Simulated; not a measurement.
Input file:

```
crystal:
  lattice:
    - [5.2408764448, 0.0, 0.0]
    - [-2.6204382224, 4.5387321393, 0.0]
    - [0.0, 0.0, 25.6978942457]
  atoms:
    - { symbol: Cl, position: [0.0, 0.0, 0.291852707] }
    - { symbol: Ra, position: [0.6666666667, 0.3333333333, 0.3334821656] }
    - { symbol: Cl, position: [0.3333333333, 0.6666666667, 0.3751116242] }
    - { symbol: Cl, position: [0.6666666667, 0.3333333333, 0.4583705414] }
    - { symbol: Ra, position: [0.3333333333, 0.6666666667, 0.5] }
    - { symbol: Cl, position: [0.0, 0.0, 0.5416294586] }
    - { symbol: Cl, position: [0.3333333333, 0.6666666667, 0.6248883758] }
    - { symbol: Ra, position: [0.0, 0.0, 0.6665178344] }
    - { symbol: Cl, position: [0.6666666667, 0.3333333333, 0.708147293] }
basis:
  ecutwfc: 600
  ecutrho_ratio: 5
kpoints:
  mp_grid: { grid: [6, 6, 1] }
hamiltonian:
  xc: pbesol
scf:
  occupations: { method: gaussian, width: 0.05 }
output:
  forces: true
  eigenvalues: true
  write_density: true
  write_potential: true
  elf: true
  volumetric_format: npy
relax:
  adjacent_minimum: "off"
  f_tol: 0.02
  max_steps: 60
efield:
  axis: 3
  dipole_correction: true
  ramp_width: 0.04
```

Command:

```sh
dft run input.yaml --threads 2 --pin off --max-ram 4096MiB --backend cpu --events-out ev --progress --plain --runs-dir out
```

The fields are those of the relaxed geometry.

Built by placing these elements on a known structure type.

Method: DFT PBEsol, scalar-relativistic, plane waves, PAW.

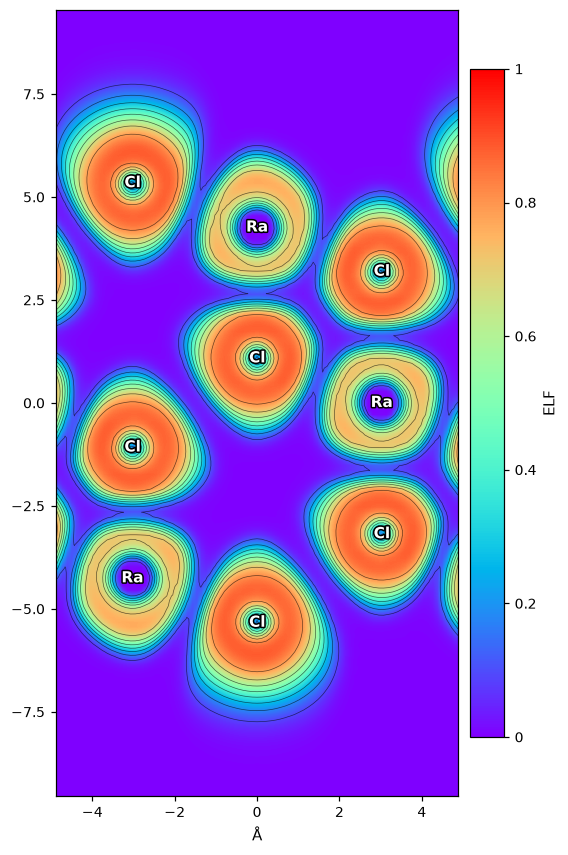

RaCl2 (slab). ELF on the (110) plane of the calculation cell, a cut from vacuum to vacuum.

Core electrons are frozen (PAW), and the valence fields are smoothed inside the atomic spheres.

**What does the map show?**

Atoms in the plane: Cl and Ra. Ra–Cl (3.18 Å): the ELF is about 0.10 at the midpoint; no localised pair shows between them. The features right at Ra lie inside the PAW spheres, where the map follows smoothed inner orbitals and isn't to be read closely.

**Does the calculation make it a metal, or give it a gap?**

It is gapped, with a Kohn–Sham gap of 5.1 eV on the k-point mesh (the band edges may lie off the mesh, which would make the gap smaller).

Timing: the PBEsol relaxation behind this (9 atoms in its input) took 1.7 min of wall time on 2 threads of Arm Neoverse V1, with a peak memory of 2.1 GiB. The host was shared with other jobs. The program was a development build.
